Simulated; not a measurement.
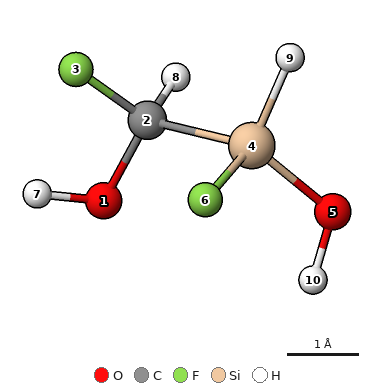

Starting structure of CH4F2O2Si (coarse preliminary run). A ball-and-stick model, seen at a tilt.

The start comes from a force field.

The calculation used RKS PBE-D4/def2-SVP.

The input:
```yaml
crystal:
  periodic: [false, false, false]
  atoms:
    - {symbol: O, position_ang: [-1.137400, -0.662500, 1.271200]}
    - {symbol: C, position_ang: [-0.834200, -0.507000, -0.118800]}
    - {symbol: F, position_ang: [-1.923100, 0.136000, -0.702000]}
    - {symbol: Si, position_ang: [0.833100, 0.424400, -0.556800]}
    - {symbol: O, position_ang: [2.118200, -0.192800, 0.190600]}
    - {symbol: F, position_ang: [0.628400, 1.955200, -0.066100]}
    - {symbol: H, position_ang: [-1.999200, -0.124700, 1.316600]}
    - {symbol: H, position_ang: [-0.756700, -1.497800, -0.541000]}
    - {symbol: H, position_ang: [1.009400, 0.421700, -1.975700]}
    - {symbol: H, position_ang: [2.144500, -0.003700, 1.184900]}
basis:
  gaussian: {orbitals: def2-SVP}
hamiltonian: {xc: pbe, dispersion: d4}
relax: {f_tol: 0.03, max_steps: 200}
```

Run as
```bash
dft run in.yaml --threads 4 --pin off --events-out ev --progress --plain --max-ram 10444MiB
```

Predict the outcome.

After 14 geometry steps the energy has fallen by 12.8 kcal/mol. The largest force component goes from 2.4 to 0.026 eV/Å. H7 moves most after the best rigid fit: 0.98 Å. By element the largest moves are H 0.98 Å, F 0.58 Å, O 0.30 Å, Si 0.16 Å, C 0.14 Å. Near-neighbour distances that change, for instance: Si4–H9 1.430 → 1.488 Å, Si4–O5 1.610 → 1.663 Å, C2–Si4 1.959 → 1.916 Å, O1–C2 1.431 → 1.389 Å. Among the angles between lasting bonds that change: Si4–C2–H8 106.7° → 115.2°, C2–Si4–H9 109.0° → 117.5°, C2–O1–H7 99.5° → 107.0°. Among other motions, groups turn about O1–C2 by about 70°, C2–Si4 by about 25°, Si4–O5 by about 20°.

History of the run:

| step | E − E(0), kcal/mol | largest force component, eV/Å |
| --- | --- | --- |
| 0 | 0.00 | 2.4030 |
| 1 | -5.78 | 1.1558 |
| 2 | -7.77 | 0.3239 |
| 3 | -8.90 | 0.5913 |
| 4 | -10.03 | 1.1702 |
| 5 | -11.45 | 0.4232 |
| 6 | -11.99 | 0.1482 |
| 7 | -12.28 | 0.0903 |
| 8 | -12.48 | 0.3129 |
| 9 | -12.61 | 0.1789 |
| 10 | -12.72 | 0.1342 |
| 11 | -12.76 | 0.0835 |
| 12 | -12.77 | 0.0615 |
| 13 | -12.77 | 0.0459 |
| 14 | -12.78 | 0.0259 |

The structure at the end:

```xyz
10

O    -1.2769   -0.4285    1.1481
C    -0.8438   -0.6414   -0.1544
F    -1.8398   -0.2918   -1.0880
Si    0.6807    0.4641   -0.5082
O     2.0869   -0.1310    0.1501
F     0.2139    1.8400    0.2813
H    -1.2755    0.5415    1.2956
H    -0.6698   -1.7359   -0.2575
H     0.9779    0.7894   -1.9298
H     2.0294   -0.4576    1.0657
```

The end point in the same view:

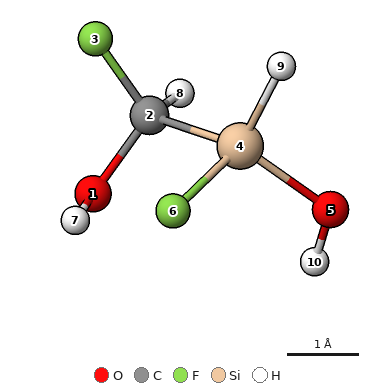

Time and hardware: a run of the calculation behind this (10 atoms in its input) took 19 s of wall time on 4 threads of Arm Neoverse V1. The host was shared with other jobs. The program was a development build.
